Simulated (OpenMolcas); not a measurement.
**PH (SMILES [PH]): a chain of runs**

Aim: a single-point energy (UHF/pcseg-0), then the energy (CASSCF(4,4)/pcseg-0), then the energy (CASPT2(4,4)/pcseg-0), then a single-point energy (SC-NEVPT2(4,4)/pcseg-0), then the energy (MRCI(4,4)/pcseg-0) of PH. 

The calculation is run with OpenMolcas 26.06.

4 further runs of the same task are left out: 4 set aside as unsound or not needed.

### Step 1. The structure to begin with

PH has 2 atoms, charge 0, and is taken as a triplet. As SMILES, `[PH]`. The P1–H2 distance was set to 2.857 Å, away from the relaxed value.

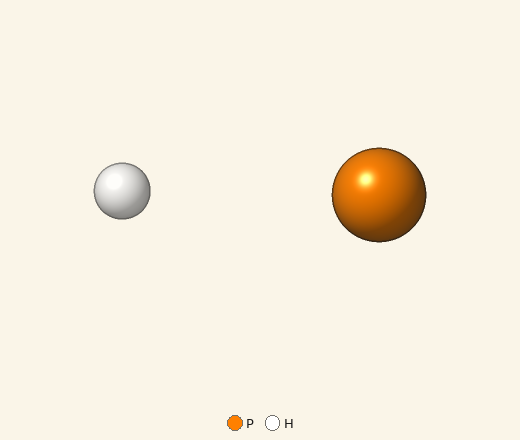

Viewed from a chosen angle; phosphorus orange, hydrogen white.

### Step 2. A single-point energy at UHF/pcseg-0 (run 1)

File step1.inp:

```
* HP Hartree-Fock

&gateway
 baslib
 $CurrDir
 coord
 2
 bohr
 P      0.00000000     0.00000000    -2.72672362
 H      0.00000000     0.00000000     2.67146803
 basis
 pcseg-0
 group
 NoSym

&seward

&scf
 uhf
 spin
 3
 scramble
 0.25
 prorbitals
 1 1
```

The basis set pcseg-0 is read from a file made from the Basis Set Exchange's data (not shown).

Command:

```console
$ export MOLCAS_MEM=1860
$ pymolcas step1.inp > step1.log
```

What it wrote:

```text
--- Start Module: gateway ---
[...]
--- Stop Module: gateway /rc=_RC_ALL_IS_WELL_ ---
--- Start Module: seward ---
[...]
      Basis functions           15
--- Stop Module: seward /rc=_RC_ALL_IS_WELL_ ---
--- Start Module: scf ---
[...]
       Convergence after  18 Iterations
[...]
::    Total SCF energy                               -340.7918338083
[...]
      Total spin, S                                     1.2854362984
[...]
      Total electronic charge=   16.000000
      Total            charge=   -0.000000
[...]
      Dipole Moment (debye):
      Origin of the operator (angstrom)=    0.0000    0.0000   -1.3529
                   X= -1.7468E-08               Y=  2.2176E-08               Z= -1.1929E-01           Total=  1.1929E-01
      Quadrupole Moment (debye*angstrom):
[...]
--- Stop Module: scf /rc=_RC_ALL_IS_WELL_ ---
[...]
```

It took 1.6 s on 1 thread of Arm Neoverse V2, shared host; peak memory 0.37 GiB.

### Step 3. A single-point energy at CASSCF(4,4)/pcseg-0 (run 2)

File step2.inp:

```
&GATEWAY
BasLib=$CurrDir
Coord
2
bohr
P      0.00000000     0.00000000    -2.72672362
H      0.00000000     0.00000000     2.67146803
Basis=pcseg-0
Group=NoSym
&SEWARD
&RASSCF
FileOrb=$CurrDir/step1.UnaOrb
Spin=3
Nactel=4 0 0
Inactive=6
Ras2=4
OrbListing=Nothing
```

The basis set pcseg-0 is read from a file made from the Basis Set Exchange's data (not shown).

Command:

```console
$ export MOLCAS_MEM=1860
$ pymolcas step2.inp > step2.log
```

What it wrote:

```text
--- Start Module: gateway ---
[...]
--- Stop Module: gateway /rc=_RC_ALL_IS_WELL_ ---
--- Start Module: seward ---
[...]
      Basis functions           15
--- Stop Module: seward /rc=_RC_ALL_IS_WELL_ ---
--- Start Module: rasscf ---
[...]
      Number of active orbitals                  4
[...]
      Spin quantum number                      1.0
[...]
      Active orbitals                            4
[...]
      Number of CSFs                            15
[...]
      Number of root(s) required                 1
[...]
      Convergence after  7 iterations
[...]
      printout of CI-coefficients larger than  0.05 for root  1
      energy=    -340.795203
      conf/sym  1111     Coeff  Weight
             1  2uu0  -0.75729 0.57350
             6  uduu   0.32971 0.10871
             9  uudu  -0.19036 0.03624
            10  uuud  -0.26921 0.07247
            15  0uu2   0.45726 0.20908
      Natural orbitals and occupation numbers for root  1
      sym 1:   1.364412   1.000000   1.000000   0.635588
      ************************************************************************************************************************
      *                                                    Final results                                                     *
[...]
::    RASSCF root number  1 Total energy:   -340.79520316
[...]
      Total electronic charge=   16.000000
      Total            charge=   -0.000000
[...]
      Dipole Moment (debye):
      Origin of the operator (angstrom)=    0.0000    0.0000   -1.3529
                   X=  3.0272E-09               Y= -3.6966E-09               Z= -1.9209E-01           Total=  1.9209E-01
      Quadrupole Moment (debye*angstrom):
[...]
--- Stop Module: rasscf /rc=_RC_ALL_IS_WELL_ ---
[...]
```

Run time: 1.5 s. Hardware: 1 thread of Arm Neoverse V2, shared host; peak memory 0.37 GiB.

### Step 4. A single-point energy at CASPT2(4,4)/pcseg-0 (run 3)

File step3.input:

```
>>> EXPORT MOLCAS_PRINT=2

&gateway
  baslib=$CurrDir
  coord
  2
  bohr
  P      0.00000000     0.00000000    -2.72672362
  H      0.00000000     0.00000000     2.67146803
  basis=pcseg-0
  group=NoSym

&seward

&rasscf
  fileorb=$CurrDir/step2.RasOrb
  spin=3
  nactel=4 0 0
  inactive=6
  ras2=4
  orblisting=Nothing

&caspt2
  imaginary=0.1
  frozen=5
```

The basis set pcseg-0 is read from a file made from the Basis Set Exchange's data (not shown).

Command:

```console
$ export MOLCAS_MEM=1860
$ pymolcas step3.input > step3.log
```

What it wrote:

```text
--- Start Module: gateway ---
[...]
--- Stop Module: gateway /rc=_RC_ALL_IS_WELL_ ---
[...]
      Basis functions           15
[...]
--- Start Module: rasscf ---
[...]
      Number of active orbitals                  4
[...]
      Spin quantum number                      1.0
[...]
      Active orbitals                            4
[...]
      Number of CSFs                            15
[...]
      Number of root(s) required                 1
[...]
      Convergence after  4 iterations
[...]
      printout of CI-coefficients larger than  0.05 for root  1
      energy=    -340.795203
      conf/sym  1111     Coeff  Weight
             1  2uu0  -0.75729 0.57349
             6  uduu   0.32971 0.10871
             9  uudu  -0.19036 0.03624
            10  uuud  -0.26921 0.07247
            15  0uu2   0.45726 0.20908
      Natural orbitals and occupation numbers for root  1
      sym 1:   1.364410   1.000000   1.000000   0.635590
      ************************************************************************************************************************
      *                                                    Final results                                                     *
[...]
::    RASSCF root number  1 Total energy:   -340.79520316
[...]
      Total electronic charge=   16.000000
      Total            charge=   -0.000000
[...]
      Dipole Moment (debye):
      Origin of the operator (angstrom)=    0.0000    0.0000   -1.3529
                   X=  1.2937E-10               Y= -1.5648E-10               Z= -1.9205E-01           Total=  1.9205E-01
      Quadrupole Moment (debye*angstrom):
[...]
--- Stop Module: rasscf /rc=_RC_ALL_IS_WELL_ ---
--- Start Module: caspt2 ---
[...]
 ###    WARNING: User changed nr of frozen orbitals.                         ###
 ###############################################################################
[...]
      E2 (Variational):          -0.0138945642
      Total energy:            -340.8090977226
[...]
      Reference weight:           0.99376
[...]
::    CASPT2 Root  1     Total energy:   -340.80909772
[...]
--- Stop Module: caspt2 /rc=_RC_ALL_IS_WELL_ ---
[...]
```

It took 1.6 s on 1 thread of Arm Neoverse V2, shared host; peak memory 0.37 GiB.

### Step 5. The energy at SC-NEVPT2(4,4)/pcseg-0 (run 4)

File step4.input:

```
>>> EXPORT MOLCAS_PRINT=2

&GATEWAY
  BASLIB=$CurrDir
  COORD
  2
  bohr
  P      0.00000000     0.00000000    -2.72672362
  H      0.00000000     0.00000000     2.67146803
  BASIS=pcseg-0
  GROUP=NoSym

&SEWARD

&RASSCF
  FILEORB=$CurrDir/step2.RasOrb
  SPIN=3
  NACTEL=4 0 0
  INACTIVE=6
  RAS2=4
  ORBLISTING=Nothing

&CASPT2
  SC-NEVPT2
  FROZEN=5
```

The basis set pcseg-0 is read from a file made from the Basis Set Exchange's data (not shown).

Command:

```console
$ export MOLCAS_MEM=1860
$ pymolcas step4.input > step4.log
```

What it wrote:

```text
--- Start Module: gateway ---
[...]
--- Stop Module: gateway /rc=_RC_ALL_IS_WELL_ ---
[...]
      Basis functions           15
[...]
--- Start Module: rasscf ---
[...]
      Number of active orbitals                  4
[...]
      Spin quantum number                      1.0
[...]
      Active orbitals                            4
[...]
      Number of CSFs                            15
[...]
      Number of root(s) required                 1
[...]
      Convergence after  4 iterations
[...]
      printout of CI-coefficients larger than  0.05 for root  1
      energy=    -340.795203
      conf/sym  1111     Coeff  Weight
             1  2uu0  -0.75729 0.57349
             6  uduu   0.32971 0.10871
             9  uudu  -0.19036 0.03624
            10  uuud  -0.26921 0.07247
            15  0uu2   0.45726 0.20908
      Natural orbitals and occupation numbers for root  1
      sym 1:   1.364410   1.000000   1.000000   0.635590
      ************************************************************************************************************************
      *                                                    Final results                                                     *
[...]
::    RASSCF root number  1 Total energy:   -340.79520316
[...]
      Total electronic charge=   16.000000
      Total            charge=   -0.000000
[...]
      Dipole Moment (debye):
      Origin of the operator (angstrom)=    0.0000    0.0000   -1.3529
                   X=  1.2937E-10               Y= -1.5648E-10               Z= -1.9205E-01           Total=  1.9205E-01
      Quadrupole Moment (debye*angstrom):
[...]
--- Stop Module: rasscf /rc=_RC_ALL_IS_WELL_ ---
--- Start Module: caspt2 ---
[...]
 ###    WARNING: User changed nr of frozen orbitals.                         ###
 ###############################################################################
[...]
      E2 (Variational):          -0.0128373493
[...]
      E2 (Variational):          -0.0128324268
      Total energy:            -340.8080355852
[...]
      Reference weight:           0.99475
[...]
::    SC-NEVPT2 Root  1     Total energy:   -340.80803559
[...]
--- Stop Module: caspt2 /rc=_RC_ALL_IS_WELL_ ---
[...]
```

Wall time 1.6 s (1 thread of Arm Neoverse V2, shared host); peak memory 0.37 GiB.

### Step 6. A single-point energy at MRCI(4,4)/pcseg-0 (run 5)

File step5.input:

```
* HP MRCI

&GATEWAY
  BASLIB=$CurrDir
  COORD
  2
  bohr
  P      0.00000000     0.00000000    -2.72672362
  H      0.00000000     0.00000000     2.67146803
  BASIS=pcseg-0
  GROUP=NoSym

&SEWARD

&RASSCF
  FILEORB=$CurrDir/step2.RasOrb
  SPIN=3
  NACTEL=4 0 0
  INACTIVE=6
  RAS2=4
  ORBLISTING=Nothing

&MOTRA
  LUMORB
  FROZEN=5

&GUGA
  ELECTRONS=6
  SPIN=3
  INACTIVE=1
  ACTIVE=4
  CIALL=1

&MRCI
  SDCI
```

The basis set pcseg-0 is read from a file made from the Basis Set Exchange's data (not shown).

Command:

```console
$ export MOLCAS_MEM=1860
$ pymolcas step5.input > step5.log
```

What it wrote:

```text
--- Start Module: gateway ---
[...]
--- Stop Module: gateway /rc=_RC_ALL_IS_WELL_ ---
[...]
      Basis functions           15
[...]
      Number of active orbitals                  4
[...]
      Spin quantum number                      1.0
[...]
      Active orbitals                            4
[...]
      Number of CSFs                            15
[...]
      Number of root(s) required                 1
[...]
      Convergence after  4 iterations
[...]
      printout of CI-coefficients larger than  0.05 for root  1
      energy=    -340.795203
      conf/sym  1111     Coeff  Weight
             1  2uu0  -0.75729 0.57349
             6  uduu   0.32971 0.10871
             9  uudu  -0.19036 0.03624
            10  uuud  -0.26921 0.07247
            15  0uu2   0.45726 0.20908
      Natural orbitals and occupation numbers for root  1
      sym 1:   1.364410   1.000000   1.000000   0.635590
      ************************************************************************************************************************
      *                                                    Final results                                                     *
[...]
::    RASSCF root number  1 Total energy:   -340.79520316
[...]
      Dipole Moment (debye):
      Origin of the operator (angstrom)=    0.0000    0.0000   -1.3529
                   X=  1.2937E-10               Y= -1.5648E-10               Z= -1.9205E-01           Total=  1.9205E-01
      Quadrupole Moment (debye*angstrom):
[...]
      *** WARNING: Default frozen orbitals is overwritten by user input.
      *** Default values:   5
[...]
--- Start Module: guga ---
[...]
--- Stop Module: guga /rc=_RC_ALL_IS_WELL_ ---
--- Start Module: mrci ---
[...]
       (But an ACPF correction will be computed)
       USE THE DEFAULT ACPF G-VALUE GFAC=  0.33333333333333331
[...]
                      CI ENERGY:  -340.81292504
[...]
                ACPF CORRECTION:    -0.00012217
[...]
      Total electronic charge=   16.000000
      Total            charge=    0.000000
[...]
     ACPF CORRECTION:     -0.00012217
[...]
  CI State   1     Total energy:   -340.81292504     QDav:     -0.00018389     QACPF:     -0.00012217
[...]
--- Stop Module: mrci /rc=_RC_ALL_IS_WELL_ ---
[...]
```

Wall time 1.6 s (1 thread of Arm Neoverse V2, shared host); peak memory 0.37 GiB.

### Step 7. Summary of results

```
                                                     quantity          value
                             run 1, UHF/pcseg-0: total energy  -340.79183 Eh
                            run 1, UHF/pcseg-0: dipole moment         0.12 D
       run 1, UHF/pcseg-0: HOMO energy (highest over α and β)      -10.62 eV
        run 1, UHF/pcseg-0: LUMO energy (lowest over α and β)        1.98 eV
                                     run 1, UHF/pcseg-0: ⟨S²⟩          2.938
                     run 2, CASSCF(4,4)/pcseg-0: total energy  -340.79520 Eh
   run 2, CASSCF(4,4)/pcseg-0: dipole moment (CASSCF density)         0.19 D
                     run 3, CASPT2(4,4)/pcseg-0: total energy  -340.80910 Eh
   run 3, CASPT2(4,4)/pcseg-0: dipole moment (CASSCF density)         0.19 D
                  run 4, SC-NEVPT2(4,4)/pcseg-0: total energy  -340.80804 Eh
run 4, SC-NEVPT2(4,4)/pcseg-0: dipole moment (CASSCF density)         0.19 D
                       run 5, MRCI(4,4)/pcseg-0: total energy  -340.81293 Eh
     run 5, MRCI(4,4)/pcseg-0: dipole moment (CASSCF density)         0.19 D
```

What this shows: ⟨S²⟩ (run 1, UHF/pcseg-0) is 2.94 where a pure triplet has 2.00: the reference is spin-contaminated.
